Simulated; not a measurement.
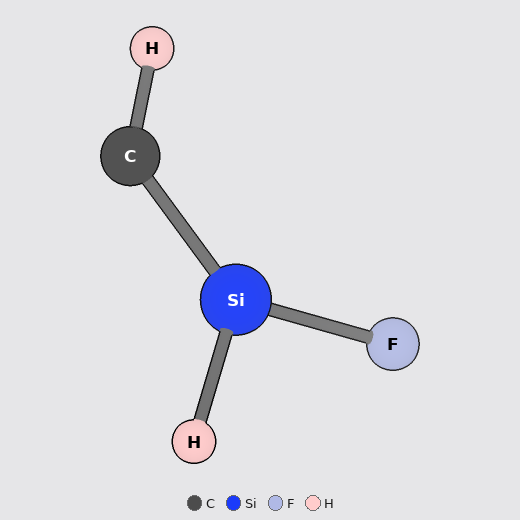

Charge −1, singlet. The computed structure is the end point of a PBE0-D4/def2-TZVPD optimisation. No frequency run is at hand to confirm it as a minimum. Properties computed with RKS PBE0-D4/def2-TZVPPD.

Computed properties:

The species is CH₂FSi⁻.
- HOMO energy (Kohn–Sham orbital): −0.34 eV

Cost: the PBE0-D4/def2-TZVPPD run behind this (5 atoms in its input) took 2.1 s of wall time on 2 threads of Arm Neoverse V1. The host was shared with other jobs. The program was a development build.
